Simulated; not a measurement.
**WH₂OF₄: molecular dynamics (part 1 of 4)**

WH₂OF₄, computed with RHF/def2-SVP.

It belongs to a series of runs on one base structure; here: dynamics from the highest image of the converged band. Figures and captions count atoms from 1; the log counts them from 0 in places.

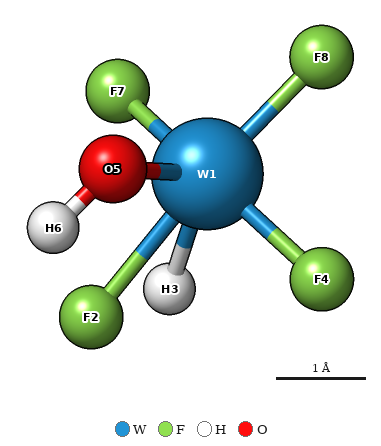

Figure 1. The starting structure (ball-and-stick view, seen at a tilt; atoms are numbered from 1 in the order of the input). Sticks mark near contacts. Bond lengths as drawn: F–W 1.84 to 2.11 Å, H–O 0.96 Å, H–W 1.72 Å and O–W 1.85 Å.

### Input file
```yaml
crystal:
  periodic: [false, false, false]
  atoms:
    - { symbol: W, position_ang: [-0.039821, -0.009046, -0.252899] }
    - { symbol: F, position_ang: [0.196702, -0.036838, 1.840047] }
    - { symbol: H, position_ang: [1.11777, -0.023722, 1.019606] }
    - { symbol: F, position_ang: [0.352191, 1.790313, -0.223452] }
    - { symbol: O, position_ang: [-1.768076, -0.021747, 0.399753] }
    - { symbol: H, position_ang: [-1.885237, -0.034865, 1.34807] }
    - { symbol: F, position_ang: [0.360161, -1.80679, -0.272189] }
    - { symbol: F, position_ang: [0.108808, 0.016395, -2.105737] }
basis:
  gaussian: { orbitals: def2-SVP }
hamiltonian:
  xc: hf
md:
  timestep: 0.5
  n_steps: 200
  ensemble: nve
  temperature: 100.0
  initial_velocities: maxwell_boltzmann
  seed: 8626
```

Launched with:
```bash
dft run input.yaml --threads 2 --pin off --max-ram 3072MiB --backend cpu --events-out ev --progress --plain --runs-dir out
```

### The program's output
```
Engine: dft, x86_64-unknown-linux-gnu
Functional definition: HF
  exchange = exact_x
  correlation = 0
1157 factors; integrals over basis functions are off by at most 4.1e-4 eV
mean field evaluation 1: about -14679.1881 eV, gradient 7.2e1 eV
mean field evaluation 2: about -14679.4044 eV, gradient 7.2e1 eV
mean field evaluation 4: about -14689.9853 eV, gradient 4.7e0 eV
mean field evaluation 8: about -14690.2108 eV, gradient 1.2e0 eV
mean field evaluation 16: about -14670.4457 eV, gradient 7.0e1 eV
mean field evaluation 32: about -14690.2243 eV, gradient 2.0e-1 eV
mean field -14690.22467645 eV, -539.8557994675 hartree, gradient 3.2e-5 eV, S^2 0.000000; 0 other end points of the search recorded, 0 dependent functions left out
the calculation of the forces begins
reference -14690.22467645 eV, -539.8557994675 hartree; 30, 30 occupied and 82, 82 virtual orbitals, 1157 factors
md step     0: t =     0.00 fs  T =   100.0 K  F+E_penalty+E_count = -14690.22467645 eV  E_kin = 0.077556 eV  conserved = -14690.14712045 eV  (65 SCF iters)
these checks for a lower state are left out or cut short: starts, cluster_reference, orbital_swaps, neighbouring_geometries, increment
1157 factors; integrals over basis functions are off by at most 4.1e-4 eV
mean field -14690.22464316 eV, -539.8557982441 hartree, gradient 2.1e-5 eV, S^2 0.000000; 0 other end points of the search recorded, 0 dependent functions left out
the calculation of the forces begins
reference -14690.22464316 eV, -539.8557982441 hartree; 30, 30 occupied and 82, 82 virtual orbitals, 1157 factors
md step     1: t =     0.50 fs  T =   100.0 K  F+E_penalty+E_count = -14690.22464316 eV  E_kin = 0.077534 eV  conserved = -14690.14710911 eV  (51 SCF iters)
[... from here on the SCF iterations and repeated set-up lines of each step are left out, up to the last step ...]
md step     2: t =     1.00 fs  T =   100.1 K  F+E_penalty+E_count = -14690.22472639 eV  E_kin = 0.077648 eV  conserved = -14690.14707844 eV  (51 SCF iters)
md step     3: t =     1.50 fs  T =   101.1 K  F+E_penalty+E_count = -14690.22541123 eV  E_kin = 0.078373 eV  conserved = -14690.14703845 eV  (51 SCF iters)
md step     4: t =     2.00 fs  T =   103.6 K  F+E_penalty+E_count = -14690.22733360 eV  E_kin = 0.080334 eV  conserved = -14690.14699947 eV  (52 SCF iters)
md step     5: t =     2.50 fs  T =   108.5 K  F+E_penalty+E_count = -14690.23112024 eV  E_kin = 0.084153 eV  conserved = -14690.14696714 eV  (51 SCF iters)
md step     6: t =     3.00 fs  T =   116.5 K  F+E_penalty+E_count = -14690.23730254 eV  E_kin = 0.090363 eV  conserved = -14690.14694000 eV  (51 SCF iters)
md step     7: t =     3.50 fs  T =   128.2 K  F+E_penalty+E_count = -14690.24634356 eV  E_kin = 0.099434 eV  conserved = -14690.14691002 eV  (51 SCF iters)
md step     8: t =     4.00 fs  T =   144.3 K  F+E_penalty+E_count = -14690.25876635 eV  E_kin = 0.111899 eV  conserved = -14690.14686720 eV  (51 SCF iters)
md step     9: t =     4.50 fs  T =   165.7 K  F+E_penalty+E_count = -14690.27531669 eV  E_kin = 0.128511 eV  conserved = -14690.14680542 eV  (51 SCF iters)
md step    10: t =     5.00 fs  T =   193.8 K  F+E_penalty+E_count = -14690.29706373 eV  E_kin = 0.150335 eV  conserved = -14690.14672903 eV  (51 SCF iters)
md step    11: t =     5.50 fs  T =   230.4 K  F+E_penalty+E_count = -14690.32534470 eV  E_kin = 0.178690 eV  conserved = -14690.14665426 eV  (50 SCF iters)
md step    12: t =     6.00 fs  T =   277.1 K  F+E_penalty+E_count = -14690.36152452 eV  E_kin = 0.214918 eV  conserved = -14690.14660606 eV  (48 SCF iters)
md step    13: t =     6.50 fs  T =   335.3 K  F+E_penalty+E_count = -14690.40662881 eV  E_kin = 0.260020 eV  conserved = -14690.14660838 eV  (49 SCF iters)
md step    14: t =     7.00 fs  T =   405.3 K  F+E_penalty+E_count = -14690.46098840 eV  E_kin = 0.314313 eV  conserved = -14690.14667518 eV  (47 SCF iters)
md step    15: t =     7.50 fs  T =   486.4 K  F+E_penalty+E_count = -14690.52403124 eV  E_kin = 0.377226 eV  conserved = -14690.14680562 eV  (46 SCF iters)
md step    16: t =     8.00 fs  T =   576.7 K  F+E_penalty+E_count = -14690.59428582 eV  E_kin = 0.447300 eV  conserved = -14690.14698599 eV  (47 SCF iters)
md step    17: t =     8.50 fs  T =   673.5 K  F+E_penalty+E_count = -14690.66956297 eV  E_kin = 0.522367 eV  conserved = -14690.14719599 eV  (47 SCF iters)
md step    18: t =     9.00 fs  T =   773.4 K  F+E_penalty+E_count = -14690.74722248 eV  E_kin = 0.599807 eV  conserved = -14690.14741549 eV  (47 SCF iters)
md step    19: t =     9.50 fs  T =   872.7 K  F+E_penalty+E_count = -14690.82442640 eV  E_kin = 0.676796 eV  conserved = -14690.14763019 eV  (46 SCF iters)
md step    20: t =    10.00 fs  T =   967.7 K  F+E_penalty+E_count = -14690.89831114 eV  E_kin = 0.750478 eV  conserved = -14690.14783353 eV  (46 SCF iters)
md step    21: t =    10.50 fs  T =  1054.8 K  F+E_penalty+E_count = -14690.96606358 eV  E_kin = 0.818039 eV  conserved = -14690.14802419 eV  (46 SCF iters)
md step    22: t =    11.00 fs  T =  1130.5 K  F+E_penalty+E_count = -14691.02494662 eV  E_kin = 0.876747 eV  conserved = -14690.14820011 eV  (45 SCF iters)
md step    23: t =    11.50 fs  T =  1191.4 K  F+E_penalty+E_count = -14691.07236247 eV  E_kin = 0.924011 eV  conserved = -14690.14835155 eV  (45 SCF iters)
md step    24: t =    12.00 fs  T =  1234.7 K  F+E_penalty+E_count = -14691.10603787 eV  E_kin = 0.957578 eV  conserved = -14690.14846004 eV  (46 SCF iters)
md step    25: t =    12.50 fs  T =  1258.2 K  F+E_penalty+E_count = -14691.12433647 eV  E_kin = 0.975833 eV  conserved = -14690.14850393 eV  (45 SCF iters)
md step    26: t =    13.00 fs  T =  1261.2 K  F+E_penalty+E_count = -14691.12660249 eV  E_kin = 0.978133 eV  conserved = -14690.14846931 eV  (70 SCF iters)
md step    27: t =    13.50 fs  T =  1244.3 K  F+E_penalty+E_count = -14691.11337357 eV  E_kin = 0.965014 eV  conserved = -14690.14835927 eV  (45 SCF iters)
md step    28: t =    14.00 fs  T =  1209.6 K  F+E_penalty+E_count = -14691.08633555 eV  E_kin = 0.938141 eV  conserved = -14690.14819445 eV  (45 SCF iters)
md step    29: t =    14.50 fs  T =  1160.5 K  F+E_penalty+E_count = -14691.04801472 eV  E_kin = 0.900011 eV  conserved = -14690.14800327 eV  (46 SCF iters)
md step    30: t =    15.00 fs  T =  1100.5 K  F+E_penalty+E_count = -14691.00134332 eV  E_kin = 0.853532 eV  conserved = -14690.14781112 eV  (46 SCF iters)
md step    31: t =    15.50 fs  T =  1033.6 K  F+E_penalty+E_count = -14690.94927893 eV  E_kin = 0.801648 eV  conserved = -14690.14763123 eV  (45 SCF iters)
md step    32: t =    16.00 fs  T =   963.4 K  F+E_penalty+E_count = -14690.89460237 eV  E_kin = 0.747137 eV  conserved = -14690.14746567 eV  (46 SCF iters)
md step    33: t =    16.50 fs  T =   893.0 K  F+E_penalty+E_count = -14690.83988334 eV  E_kin = 0.692571 eV  conserved = -14690.14731236 eV  (46 SCF iters)
md step    34: t =    17.00 fs  T =   825.6 K  F+E_penalty+E_count = -14690.78750834 eV  E_kin = 0.640336 eV  conserved = -14690.14717231 eV  (46 SCF iters)
md step    35: t =    17.50 fs  T =   764.1 K  F+E_penalty+E_count = -14690.73966115 eV  E_kin = 0.592609 eV  conserved = -14690.14705235 eV  (46 SCF iters)
md step    36: t =    18.00 fs  T =   710.8 K  F+E_penalty+E_count = -14690.69821294 eV  E_kin = 0.551250 eV  conserved = -14690.14696296 eV  (46 SCF iters)
md step    37: t =    18.50 fs  T =   667.4 K  F+E_penalty+E_count = -14690.66455532 eV  E_kin = 0.517642 eV  conserved = -14690.14691350 eV  (46 SCF iters)
md step    38: t =    19.00 fs  T =   635.1 K  F+E_penalty+E_count = -14690.63945076 eV  E_kin = 0.492543 eV  conserved = -14690.14690788 eV  (46 SCF iters)
md step    39: t =    19.50 fs  T =   613.8 K  F+E_penalty+E_count = -14690.62297072 eV  E_kin = 0.476028 eV  conserved = -14690.14694239 eV  (47 SCF iters)
md step    40: t =    20.00 fs  T =   602.9 K  F+E_penalty+E_count = -14690.61455789 eV  E_kin = 0.467552 eV  conserved = -14690.14700587 eV  (46 SCF iters)
md step    41: t =    20.50 fs  T =   601.0 K  F+E_penalty+E_count = -14690.61320436 eV  E_kin = 0.466121 eV  conserved = -14690.14708353 eV  (46 SCF iters)
md step    42: t =    21.00 fs  T =   606.7 K  F+E_penalty+E_count = -14690.61768934 eV  E_kin = 0.470527 eV  conserved = -14690.14716204 eV  (46 SCF iters)
md step    43: t =    21.50 fs  T =   618.3 K  F+E_penalty+E_count = -14690.62679459 eV  E_kin = 0.479560 eV  conserved = -14690.14723415 eV  (46 SCF iters)
md step    44: t =    22.00 fs  T =   634.5 K  F+E_penalty+E_count = -14690.63942629 eV  E_kin = 0.492127 eV  conserved = -14690.14729964 eV  (46 SCF iters)
md step    45: t =    22.50 fs  T =   654.1 K  F+E_penalty+E_count = -14690.65463140 eV  E_kin = 0.507272 eV  conserved = -14690.14735989 eV  (45 SCF iters)
md step    46: t =    23.00 fs  T =   675.9 K  F+E_penalty+E_count = -14690.67158419 eV  E_kin = 0.524174 eV  conserved = -14690.14741012 eV  (46 SCF iters)
md step    47: t =    23.50 fs  T =   699.1 K  F+E_penalty+E_count = -14690.68965980 eV  E_kin = 0.542224 eV  conserved = -14690.14743610 eV  (46 SCF iters)
md step    48: t =    24.00 fs  T =   723.6 K  F+E_penalty+E_count = -14690.70864964 eV  E_kin = 0.561232 eV  conserved = -14690.14741765 eV  (46 SCF iters)
md step    49: t =    24.50 fs  T =   750.0 K  F+E_penalty+E_count = -14690.72904112 eV  E_kin = 0.581696 eV  conserved = -14690.14734474 eV  (46 SCF iters)
md step    50: t =    25.00 fs  T =   780.0 K  F+E_penalty+E_count = -14690.75214304 eV  E_kin = 0.604912 eV  conserved = -14690.14723061 eV  (45 SCF iters)
md step    51: t =    25.50 fs  T =   815.8 K  F+E_penalty+E_count = -14690.77985179 eV  E_kin = 0.632735 eV  conserved = -14690.14711728 eV  (45 SCF iters)
md step    52: t =    26.00 fs  T =   859.9 K  F+E_penalty+E_count = -14690.81399710 eV  E_kin = 0.666933 eV  conserved = -14690.14706371 eV  (46 SCF iters)
md step    53: t =    26.50 fs  T =   913.3 K  F+E_penalty+E_count = -14690.85544425 eV  E_kin = 0.708320 eV  conserved = -14690.14712377 eV  (45 SCF iters)
md step    54: t =    27.00 fs  T =   974.8 K  F+E_penalty+E_count = -14690.90329862 eV  E_kin = 0.755978 eV  conserved = -14690.14732014 eV  (44 SCF iters)
md step    55: t =    27.50 fs  T =  1040.5 K  F+E_penalty+E_count = -14690.95458434 eV  E_kin = 0.806953 eV  conserved = -14690.14763106 eV  (45 SCF iters)
md step    56: t =    28.00 fs  T =  1104.5 K  F+E_penalty+E_count = -14691.00459373 eV  E_kin = 0.856598 eV  conserved = -14690.14799538 eV  (45 SCF iters)
md step    57: t =    28.50 fs  T =  1159.8 K  F+E_penalty+E_count = -14691.04782885 eV  E_kin = 0.899495 eV  conserved = -14690.14833383 eV  (79 SCF iters)
md step    58: t =    29.00 fs  T =  1200.0 K  F+E_penalty+E_count = -14691.07921066 eV  E_kin = 0.930634 eV  conserved = -14690.14857706 eV  (45 SCF iters)
md step    59: t =    29.50 fs  T =  1220.3 K  F+E_penalty+E_count = -14691.09513571 eV  E_kin = 0.946448 eV  conserved = -14690.14868732 eV  (46 SCF iters)
md step    60: t =    30.00 fs  T =  1219.0 K  F+E_penalty+E_count = -14691.09405416 eV  E_kin = 0.945388 eV  conserved = -14690.14866567 eV  (45 SCF iters)
md step    61: t =    30.50 fs  T =  1196.5 K  F+E_penalty+E_count = -14691.07646345 eV  E_kin = 0.927922 eV  conserved = -14690.14854176 eV  (45 SCF iters)
md step    62: t =    31.00 fs  T =  1155.4 K  F+E_penalty+E_count = -14691.04445780 eV  E_kin = 0.896101 eV  conserved = -14690.14835648 eV  (45 SCF iters)
md step    63: t =    31.50 fs  T =  1099.8 K  F+E_penalty+E_count = -14691.00111072 eV  E_kin = 0.852968 eV  conserved = -14690.14814295 eV  (46 SCF iters)
md step    64: t =    32.00 fs  T =  1034.1 K  F+E_penalty+E_count = -14690.94996100 eV  E_kin = 0.802041 eV  conserved = -14690.14791958 eV  (45 SCF iters)
md step    65: t =    32.50 fs  T =   963.2 K  F+E_penalty+E_count = -14690.89471584 eV  E_kin = 0.747022 eV  conserved = -14690.14769389 eV  (46 SCF iters)
md step    66: t =    33.00 fs  T =   891.8 K  F+E_penalty+E_count = -14690.83911741 eV  E_kin = 0.691646 eV  conserved = -14690.14747177 eV  (45 SCF iters)
md step    67: t =    33.50 fs  T =   824.7 K  F+E_penalty+E_count = -14690.78683754 eV  E_kin = 0.639574 eV  conserved = -14690.14726360 eV  (46 SCF iters)
md step    68: t =    34.00 fs  T =   766.2 K  F+E_penalty+E_count = -14690.74130203 eV  E_kin = 0.594216 eV  conserved = -14690.14708568 eV  (45 SCF iters)
md step    69: t =    34.50 fs  T =   720.1 K  F+E_penalty+E_count = -14690.70543202 eV  E_kin = 0.558476 eV  conserved = -14690.14695569 eV  (46 SCF iters)
md step    70: t =    35.00 fs  T =   689.2 K  F+E_penalty+E_count = -14690.68136523 eV  E_kin = 0.534478 eV  conserved = -14690.14688754 eV  (46 SCF iters)
md step    71: t =    35.50 fs  T =   674.8 K  F+E_penalty+E_count = -14690.67023782 eV  E_kin = 0.523349 eV  conserved = -14690.14688835 eV  (46 SCF iters)
md step    72: t =    36.00 fs  T =   677.1 K  F+E_penalty+E_count = -14690.67208290 eV  E_kin = 0.525125 eV  conserved = -14690.14695741 eV  (45 SCF iters)
md step    73: t =    36.50 fs  T =   694.7 K  F+E_penalty+E_count = -14690.68586209 eV  E_kin = 0.538775 eV  conserved = -14690.14708737 eV  (45 SCF iters)
md step    74: t =    37.00 fs  T =   725.1 K  F+E_penalty+E_count = -14690.70961038 eV  E_kin = 0.562344 eV  conserved = -14690.14726631 eV  (46 SCF iters)
md step    75: t =    37.50 fs  T =   764.8 K  F+E_penalty+E_count = -14690.74066233 eV  E_kin = 0.593185 eV  conserved = -14690.14747688 eV  (44 SCF iters)
md step    76: t =    38.00 fs  T =   810.1 K  F+E_penalty+E_count = -14690.77595788 eV  E_kin = 0.628264 eV  conserved = -14690.14769340 eV  (45 SCF iters)
md step    77: t =    38.50 fs  T =   856.9 K  F+E_penalty+E_count = -14690.81247488 eV  E_kin = 0.664601 eV  conserved = -14690.14787412 eV  (44 SCF iters)
md step    78: t =    39.00 fs  T =   902.5 K  F+E_penalty+E_count = -14690.84786999 eV  E_kin = 0.699908 eV  conserved = -14690.14796163 eV  (44 SCF iters)
md step    79: t =    39.50 fs  T =   945.6 K  F+E_penalty+E_count = -14690.88130342 eV  E_kin = 0.733402 eV  conserved = -14690.14790182 eV  (45 SCF iters)
md step    80: t =    40.00 fs  T =   988.3 K  F+E_penalty+E_count = -14690.91415683 eV  E_kin = 0.766473 eV  conserved = -14690.14768344 eV  (45 SCF iters)
md step    81: t =    40.50 fs  T =  1035.0 K  F+E_penalty+E_count = -14690.95007152 eV  E_kin = 0.802694 eV  conserved = -14690.14737797 eV  (44 SCF iters)
md step    82: t =    41.00 fs  T =  1091.6 K  F+E_penalty+E_count = -14690.99377321 eV  E_kin = 0.846635 eV  conserved = -14690.14713815 eV  (44 SCF iters)
md step    83: t =    41.50 fs  T =  1162.6 K  F+E_penalty+E_count = -14691.04876262 eV  E_kin = 0.901631 eV  conserved = -14690.14713132 eV  (45 SCF iters)
md step    84: t =    42.00 fs  T =  1247.4 K  F+E_penalty+E_count = -14691.11486475 eV  E_kin = 0.967425 eV  conserved = -14690.14743925 eV  (44 SCF iters)
md step    85: t =    42.50 fs  T =  1339.8 K  F+E_penalty+E_count = -14691.18706654 eV  E_kin = 1.039067 eV  conserved = -14690.14799958 eV  (46 SCF iters)
md step    86: t =    43.00 fs  T =  1428.4 K  F+E_penalty+E_count = -14691.25646305 eV  E_kin = 1.107825 eV  conserved = -14690.14863763 eV  (44 SCF iters)
md step    87: t =    43.50 fs  T =  1500.5 K  F+E_penalty+E_count = -14691.31285990 eV  E_kin = 1.163700 eV  conserved = -14690.14915982 eV  (44 SCF iters)
md step    88: t =    44.00 fs  T =  1545.0 K  F+E_penalty+E_count = -14691.34769449 eV  E_kin = 1.198257 eV  conserved = -14690.14943785 eV  (44 SCF iters)
md step    89: t =    44.50 fs  T =  1555.8 K  F+E_penalty+E_count = -14691.35603976 eV  E_kin = 1.206601 eV  conserved = -14690.14943859 eV  (44 SCF iters)
md step    90: t =    45.00 fs  T =  1531.8 K  F+E_penalty+E_count = -14691.33721086 eV  E_kin = 1.188006 eV  conserved = -14690.14920511 eV  (44 SCF iters)
md step    91: t =    45.50 fs  T =  1476.8 K  F+E_penalty+E_count = -14691.29420302 eV  E_kin = 1.145383 eV  conserved = -14690.14881980 eV  (44 SCF iters)
md step    92: t =    46.00 fs  T =  1397.8 K  F+E_penalty+E_count = -14691.23248335 eV  E_kin = 1.084110 eV  conserved = -14690.14837290 eV  (45 SCF iters)
md step    93: t =    46.50 fs  T =  1303.2 K  F+E_penalty+E_count = -14691.15862198 eV  E_kin = 1.010681 eV  conserved = -14690.14794074 eV  (72 SCF iters)
md step    94: t =    47.00 fs  T =  1201.1 K  F+E_penalty+E_count = -14691.07910725 eV  E_kin = 0.931535 eV  conserved = -14690.14757274 eV  (48 SCF iters)
md step    95: t =    47.50 fs  T =  1098.9 K  F+E_penalty+E_count = -14690.99954998 eV  E_kin = 0.852262 eV  conserved = -14690.14728771 eV  (48 SCF iters)
md step    96: t =    48.00 fs  T =  1002.2 K  F+E_penalty+E_count = -14690.92434397 eV  E_kin = 0.777263 eV  conserved = -14690.14708099 eV  (48 SCF iters)
md step    97: t =    48.50 fs  T =   915.2 K  F+E_penalty+E_count = -14690.85670030 eV  E_kin = 0.709763 eV  conserved = -14690.14693726 eV  (48 SCF iters)
md step    98: t =    49.00 fs  T =   840.7 K  F+E_penalty+E_count = -14690.79886645 eV  E_kin = 0.652025 eV  conserved = -14690.14684101 eV  (48 SCF iters)
md step    99: t =    49.50 fs  T =   780.8 K  F+E_penalty+E_count = -14690.75233398 eV  E_kin = 0.605546 eV  conserved = -14690.14678756 eV  (48 SCF iters)
md step   100: t =    50.00 fs  T =   736.4 K  F+E_penalty+E_count = -14690.71790103 eV  E_kin = 0.571118 eV  conserved = -14690.14678296 eV  (48 SCF iters)
md step   101: t =    50.50 fs  T =   707.5 K  F+E_penalty+E_count = -14690.69558264 eV  E_kin = 0.548745 eV  conserved = -14690.14683809 eV  (48 SCF iters)
md step   102: t =    51.00 fs  T =   693.0 K  F+E_penalty+E_count = -14690.68444696 eV  E_kin = 0.537484 eV  conserved = -14690.14696254 eV  (49 SCF iters)
md step   103: t =    51.50 fs  T =   690.2 K  F+E_penalty+E_count = -14690.68248369 eV  E_kin = 0.535324 eV  conserved = -14690.14715954 eV  (48 SCF iters)
md step   104: t =    52.00 fs  T =   695.2 K  F+E_penalty+E_count = -14690.68659584 eV  E_kin = 0.539178 eV  conserved = -14690.14741807 eV  (49 SCF iters)
md step   105: t =    52.50 fs  T =   702.8 K  F+E_penalty+E_count = -14690.69279214 eV  E_kin = 0.545078 eV  conserved = -14690.14771444 eV  (48 SCF iters)
md step   106: t =    53.00 fs  T =   707.3 K  F+E_penalty+E_count = -14690.69659855 eV  E_kin = 0.548588 eV  conserved = -14690.14801010 eV  (49 SCF iters)
md step   107: t =    53.50 fs  T =   703.3 K  F+E_penalty+E_count = -14690.69369581 eV  E_kin = 0.545442 eV  conserved = -14690.14825337 eV  (49 SCF iters)
md step   108: t =    54.00 fs  T =   686.4 K  F+E_penalty+E_count = -14690.68075031 eV  E_kin = 0.532368 eV  conserved = -14690.14838194 eV  (48 SCF iters)
```

Timing: the run behind this (8 atoms in its input) took 3.8 min of wall time on 2 threads of Intel Xeon 6975P-C (Granite Rapids), with a peak memory of 0.25 GiB. The host was shared with other jobs. The program was a development build.
